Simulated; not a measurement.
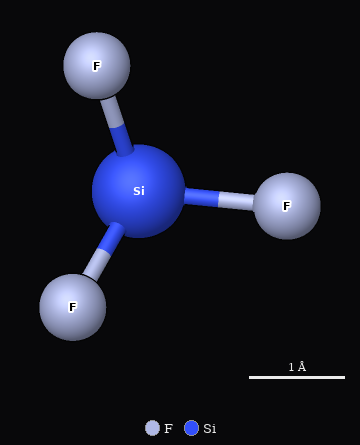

The structure (ball-and-stick view, seen at a tilt). Bond lengths as drawn: F–Si 1.58 Å.

**Run report: SiF3 (charge −1), single-point calculation**

SiF3, charge −1, computed with PBE0/def2-TZVP, UKS.

The geometry is that of the parent species in another charge or spin state. The geometry comes from this level: PBE0-D4/def2-TZVP.

### Input file
```yaml
crystal:
  periodic: [false, false, false]
  atoms:
    - {symbol: F, position_ang: [0.784850, -0.507040, 1.151700]}
    - {symbol: Si, position_ang: [-0.282750, 0.213060, 0.234280]}
    - {symbol: F, position_ang: [-0.994260, -0.892250, -0.644340]}
    - {symbol: F, position_ang: [0.492160, 1.186230, -0.741640]}
basis:
  gaussian:
    orbitals: def2-TZVP
    fitting: {mean_field: x2c-jfit}
total_charge: -1
magnetization:
  spin_polarized: true
  initial_magnetization: 0
hamiltonian:
  xc: pbe0
```

Launched with:
```bash
dft run job.yaml --threads 1 --pin off --max-ram 3480MiB --events-out events.jsonl --progress --plain --runs-dir runs
```

### Log
```
Functional definition: PBE0
  name "PBE0"
  parameter a = 0.25
  parameter kappa = 0.804
  parameter beta = 0.06672455060314922
  exchange = (1 - a)*pbe_x(kappa = kappa, mu = beta*pi^2/3) + a*exact_x
  correlation = pbe_c(beta = beta)
287 factors; integrals over basis functions are off by at most 2.3e0 eV
mean field evaluation 1: about -16023.5722 eV, gradient 8.4e0 eV
mean field evaluation 2: about -16023.8254 eV, gradient 3.9e0 eV
mean field evaluation 4: about -16023.8786 eV, gradient 4.3e-1 eV
mean field evaluation 8: about -16023.8801 eV, gradient 2.9e-3 eV
mean field -16023.88012045 eV, -588.8667330505 hartree, gradient 4.0e-5 eV, S^2 0.000000; 0 other end points of the search recorded, 0 dependent functions left out
reference -16023.88014283 eV, -588.8667338728 hartree; 21, 21 occupied and 109, 109 virtual orbitals, 287 factors
Total energy: -16023.88014283 eV, -588.8667338728 hartree
```

### Key numbers

```csv
quantity,value
outcome,converged
total energy,−588.866734 hartree
basis functions,130
SCF solution under orbital rotations,stable
hardware,"1 thread of Arm Neoverse V1, 24 GiB of memory available, shared host"
wall time,2.9 s
peak memory,0.16 GiB
```
